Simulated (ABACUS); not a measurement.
Band-structure run of DyAgB4F16 (part 1 of 3)

DyAgB4F16 (C2, 22 atoms in the cell), computed with Kohn-Sham DFT of a periodic cell, PW91, PseudoDojo NC SR 0.4.1 PBE standard, lanthanides 3+ (f in core), no spin polarisation (ABACUS 3.10.1).

The structure was built on a prototype by a generator; it need not be a known phase. It belongs to a series of runs on one base structure; here: bands on the converged density.

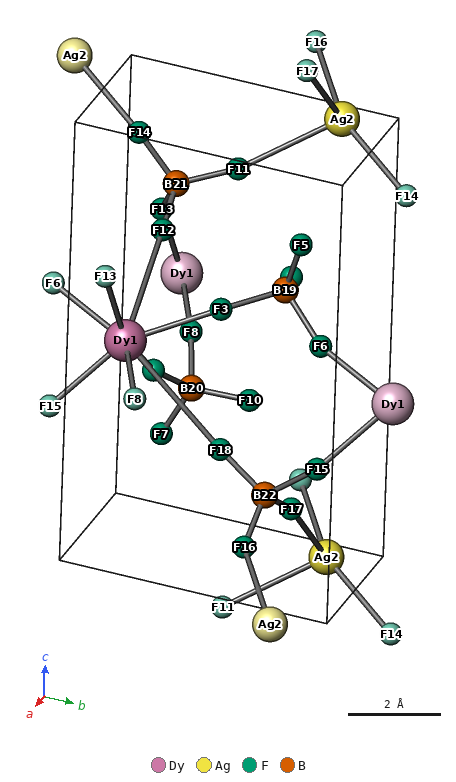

Figure 1. The input geometry (ball-and-stick view of the cell of the calculation, seen slightly off an axis; neighbours outside the cell are drawn fainter; atoms are numbered from 1 in the order of the input). An atom can appear more than once, as a periodic image.

### Summary

| quantity | value |
| --- | --- |
| outcome | converged |
| space group (tolerance 0.01 Å) | C2 (5) |
| electrons treated | 154 |
| Fermi energy | 3.506 eV |
| gap on the band path | 4.31 eV |
| hardware | 8 threads of AMD EPYC (Zen 3), 24 GiB of memory available, shared host |
| wall time | 5.6 min (CPU time 45 min) |
| peak memory | 10 GiB |

### Remarks

Points of doubt noted for this run: f electrons in core.

### Input
```
INPUT_PARAMETERS
suffix              DyAgB4F16
calculation         nscf
basis_type          pw
pseudo_dir          ./
symmetry            -1
dft_functional      GGA_X_PW91+GGA_C_PW91
ecutwfc             84.0
pseudo_rcut         10
nspin               1
nbands              99
ks_solver           dav
smearing_method     fd
smearing_sigma      0.00367493
scf_thr             1e-08
scf_nmax            100
mixing_type         broyden
mixing_beta         0.7
init_chg            file
pw_diag_thr         1e-07
out_band            1
kpar                8
```

### File STRU
```
ATOMIC_SPECIES
Dy 162.5000 Dy.upf
Ag 107.8682 Ag.upf
F 18.9984 F.upf
B 10.8100 B.upf

LATTICE_CONSTANT
1.8897261246

LATTICE_VECTORS
4.4071500000 -4.2086500000 -0.0192700000
4.4071500000 4.2086500000 -0.0192700000
-2.3059700000 0.0000000000 9.2814400000

ATOMIC_POSITIONS
Direct

Dy
0.0
1
0.8203200000 0.1796800000 0.5000000000 1 1 1

Ag
0.0
1
0.1754100000 0.8245900000 0.0000000000 1 1 1

F
0.0
16
0.7810200000 0.5223800000 0.6148000000 1 1 1
0.4597700000 0.7150800000 0.6666200000 1 1 1
0.8019500000 0.8150400000 0.8074900000 1 1 1
0.7188000000 0.8843800000 0.5730800000 1 1 1
0.1849600000 0.1980500000 0.1925100000 1 1 1
0.1156200000 0.2812000000 0.4269200000 1 1 1
0.4776200000 0.2189800000 0.3852000000 1 1 1
0.2849200000 0.5402300000 0.3333800000 1 1 1
0.2394800000 0.4586800000 0.8429000000 1 1 1
0.4646600000 0.2318600000 0.7054200000 1 1 1
0.0869400000 0.1499000000 0.6830900000 1 1 1
0.3384700000 0.1060500000 0.8904700000 1 1 1
0.8501000000 0.9130600000 0.3169100000 1 1 1
0.8939500000 0.6615300000 0.1095300000 1 1 1
0.5413200000 0.7605200000 0.1571000000 1 1 1
0.7681400000 0.5353400000 0.2945800000 1 1 1

B
0.0
4
0.6806800000 0.7380300000 0.6744500000 1 1 1
0.2619700000 0.3193200000 0.3255500000 1 1 1
0.2961900000 0.2423000000 0.7867800000 1 1 1
0.7577000000 0.7038100000 0.2132200000 1 1 1
```

### File KPT
```
K_POINTS
15
Line
0.00000000 0.00000000 0.00000000 6 // G
-0.50000000 -0.50000000 0.00000000 6 // Y
-0.52812707 -0.52812707 0.24875976 6 // F
-0.50000000 -0.50000000 0.50000000 6 // L
-0.56227148 -0.43772852 0.50000000 1 // I
-0.43772852 0.43772852 0.50000000 6 // I1
0.00000000 0.00000000 0.50000000 6 // Z
-0.47187293 -0.47187293 0.75124024 1 // F1
-0.50000000 -0.50000000 0.00000000 6 // Y
-0.50741329 -0.49258671 0.00000000 1 // X1
-0.49258671 0.49258671 0.00000000 6 // X
0.00000000 0.00000000 0.00000000 6 // G
-0.50000000 0.00000000 0.00000000 1 // N
-0.50000000 0.00000000 0.50000000 6 // M
0.00000000 0.00000000 0.00000000 1 // G
```

Launched with:
```bash
OMP_NUM_THREADS=1 mpirun -np 8 abacus > log
```

### Log
```
ABACUS v3.10.1

               Atomic-orbital Based Ab-initio Computation at UStc

 ------------------------------------------------------------------------------------

 READING GENERAL INFORMATION
                           global_out_dir = OUT.DyAgB4F16/
                           global_in_card = INPUT
                               pseudo_dir = ./
                              orbital_dir =
                                    DSIZE = 8
                                    GSIZE = 1

 READING UNITCELL INFORMATION
                                    ntype = 4
                  lattice constant (Bohr) = 1.88973
              lattice constant (Angstrom) = 1

 READING ATOM TYPE 1
                               atom label = Dy
                      L=0, number of zeta = 1
                      L=1, number of zeta = 1
                      L=2, number of zeta = 1
             number of atom for this type = 1

 READING ATOM TYPE 2
                               atom label = Ag
                      L=0, number of zeta = 1
                      L=1, number of zeta = 1
                      L=2, number of zeta = 1
             number of atom for this type = 1

 READING ATOM TYPE 3
                               atom label = F
                      L=0, number of zeta = 1
                      L=1, number of zeta = 1
                      L=2, number of zeta = 1
             number of atom for this type = 16

 READING ATOM TYPE 4
                               atom label = B
                      L=0, number of zeta = 1
                      L=1, number of zeta = 1
                      L=2, number of zeta = 1
             number of atom for this type = 4

                        TOTAL ATOM NUMBER = 22
DIRECT COORDINATES
    atom                   x                   y                   z     mag                  vx                  vy                  vz
taud_Dy1            0.8203200000        0.1796800000        0.5000000000  0.0000        0.0000000000        0.0000000000        0.0000000000
taud_Ag1            0.1754100000        0.8245900000        0.0000000000  0.0000        0.0000000000        0.0000000000        0.0000000000
taud_F1            0.7810200000        0.5223800000        0.6148000000  0.0000        0.0000000000        0.0000000000        0.0000000000
taud_F2            0.4597700000        0.7150800000        0.6666200000  0.0000        0.0000000000        0.0000000000        0.0000000000
taud_F3            0.8019500000        0.8150400000        0.8074900000  0.0000        0.0000000000        0.0000000000        0.0000000000
taud_F4            0.7188000000        0.8843800000        0.5730800000  0.0000        0.0000000000        0.0000000000        0.0000000000
taud_F5            0.1849600000        0.1980500000        0.1925100000  0.0000        0.0000000000        0.0000000000        0.0000000000
taud_F6            0.1156200000        0.2812000000        0.4269200000  0.0000        0.0000000000        0.0000000000        0.0000000000
taud_F7            0.4776200000        0.2189800000        0.3852000000  0.0000        0.0000000000        0.0000000000        0.0000000000
taud_F8            0.2849200000        0.5402300000        0.3333800000  0.0000        0.0000000000        0.0000000000        0.0000000000
taud_F9            0.2394800000        0.4586800000        0.8429000000  0.0000        0.0000000000        0.0000000000        0.0000000000
taud_F10           0.4646600000        0.2318600000        0.7054200000  0.0000        0.0000000000        0.0000000000        0.0000000000
taud_F11           0.0869400000        0.1499000000        0.6830900000  0.0000        0.0000000000        0.0000000000        0.0000000000
taud_F12           0.3384700000        0.1060500000        0.8904700000  0.0000        0.0000000000        0.0000000000        0.0000000000
taud_F13           0.8501000000        0.9130600000        0.3169100000  0.0000        0.0000000000        0.0000000000        0.0000000000
taud_F14           0.8939500000        0.6615300000        0.1095300000  0.0000        0.0000000000        0.0000000000        0.0000000000
taud_F15           0.5413200000        0.7605200000        0.1571000000  0.0000        0.0000000000        0.0000000000        0.0000000000
taud_F16           0.7681400000        0.5353400000        0.2945800000  0.0000        0.0000000000        0.0000000000        0.0000000000
taud_B1            0.6806800000        0.7380300000        0.6744500000  0.0000        0.0000000000        0.0000000000        0.0000000000
taud_B2            0.2619700000        0.3193200000        0.3255500000  0.0000        0.0000000000        0.0000000000        0.0000000000
taud_B3            0.2961900000        0.2423000000        0.7867800000  0.0000        0.0000000000        0.0000000000        0.0000000000
taud_B4            0.7577000000        0.7038100000        0.2132200000  0.0000        0.0000000000        0.0000000000        0.0000000000

                          Volume (Bohr^3) = 2320.98
                             Volume (A^3) = 343.933

 Lattice vectors: (Cartesian coordinate: in unit of a_0)
             +4.40715            -4.20865            -0.01927
             +4.40715            +4.20865            -0.01927
             -2.30597                  +0            +9.28144
 Reciprocal vectors: (Cartesian coordinate: in unit of 2 pi/a_0)
            +0.113575           -0.118803          +0.0282178
            +0.113575           +0.118803          +0.0282178
         +0.000471607                  -0           +0.107859
 The esolver type has been set to : ksdft_pw

                PAO radial cut off (Bohr) = 10

 Read in pseudopotential file is Dy.upf
                     pseudopotential type = NC
          exchange-correlation functional = PBE
                 nonlocal core correction = 1
                        valence electrons = 11
                                     lmax = 3
                           number of zeta = 4
                     number of projectors = 7
                           L of projector = 0
                           L of projector = 0
                           L of projector = 1
                           L of projector = 1
                           L of projector = 2
                           L of projector = 2
                           L of projector = 3
 XC functional updated to : GGA_X_PW91+GGA_C_PW91
          exchange-correlation functional = GGA_X_PW91+GGA_C_PW91
                PAO radial cut off (Bohr) = 10

 Read in pseudopotential file is Ag.upf
                     pseudopotential type = NC
          exchange-correlation functional = PBE
                 nonlocal core correction = 1
                        valence electrons = 19
                                     lmax = 2
                           number of zeta = 4
                     number of projectors = 6
                           L of projector = 0
                           L of projector = 0
                           L of projector = 1
                           L of projector = 1
                           L of projector = 2
                           L of projector = 2
 XC functional updated to : GGA_X_PW91+GGA_C_PW91
          exchange-correlation functional = GGA_X_PW91+GGA_C_PW91
                PAO radial cut off (Bohr) = 10

 Read in pseudopotential file is F.upf
                     pseudopotential type = NC
          exchange-correlation functional = PBE
                 nonlocal core correction = 1
                        valence electrons = 7
                                     lmax = 2
                           number of zeta = 2
                     number of projectors = 5
                           L of projector = 0
                           L of projector = 0
                           L of projector = 1
                           L of projector = 1
                           L of projector = 2
 XC functional updated to : GGA_X_PW91+GGA_C_PW91
          exchange-correlation functional = GGA_X_PW91+GGA_C_PW91
                PAO radial cut off (Bohr) = 10

 Read in pseudopotential file is B.upf
                     pseudopotential type = NC
          exchange-correlation functional = PBE
                 nonlocal core correction = 1
                        valence electrons = 3
                                     lmax = 1
                           number of zeta = 2
                     number of projectors = 4
                           L of projector = 0
                           L of projector = 0
                           L of projector = 1
                           L of projector = 1
 XC functional updated to : GGA_X_PW91+GGA_C_PW91
          exchange-correlation functional = GGA_X_PW91+GGA_C_PW91
     initial pseudo atomic orbital number = 100

 SETUP THE ELECTRONS NUMBER
            electron number of element Dy = 11
      total electron number of element Dy = 11
            electron number of element Ag = 19
      total electron number of element Ag = 19
             electron number of element F = 7
       total electron number of element F = 112
             electron number of element B = 3
       total electron number of element B = 12
            AUTOSET number of electrons:  = 154
                           occupied bands = 77
                                   NBANDS = 99
                                   NLOCAL = 198

%%%%%%%%%%%%%%%%%%%%%%%%%%%%%%%%%%%%%%%%%%%%%%%%%%%%%%%%%%%%%%%%%%%%%%%%%%%%%%%%%%%%%%%%%%%%%%%%%%%%%%%%%%
 Warning: the number of valence electrons in pseudopotential > 11 for Ag: [Kr] 4d10 5s1
 Pseudopotentials with additional electrons can yield (more) accurate outcomes, but may be less efficient.
 If you're confident that your chosen pseudopotential is appropriate, you can safely ignore this warning.
%%%%%%%%%%%%%%%%%%%%%%%%%%%%%%%%%%%%%%%%%%%%%%%%%%%%%%%%%%%%%%%%%%%%%%%%%%%%%%%%%%%%%%%%%%%%%%%%%%%%%%%%%%

 SETUP THE PLANE WAVE BASIS
 energy cutoff for charge/potential (unit:Ry) = 336
            fft grid for charge/potential = [ 72, 72, 108 ]
                        fft grid division = [ 1, 1, 1 ]
        big fft grid for charge/potential = [ 72, 72, 108 ]
                                     nbxx = 559872
                                     nrxx = 559872

 SETUP PLANE WAVES FOR CHARGE/POTENTIAL
                    number of plane waves = 241481
                         number of sticks = 3543

 PARALLEL PW FOR CHARGE/POTENTIAL
     PROC   COLUMNS(POT)             PW
        1           3543         241481
 --------------- sum -------------------
        1           3543         241481
                            number of |g| = 61359
                                  max |g| = 30.3932
                                  min |g| = 0

----------- Double Check Mixing Parameters Begin ------------
mixing_type: broyden
mixing_beta: 0.7
mixing_gg0: 1
mixing_gg0_min: 0.1
mixing_ndim: 8
----------- Double Check Mixing Parameters End ------------
```
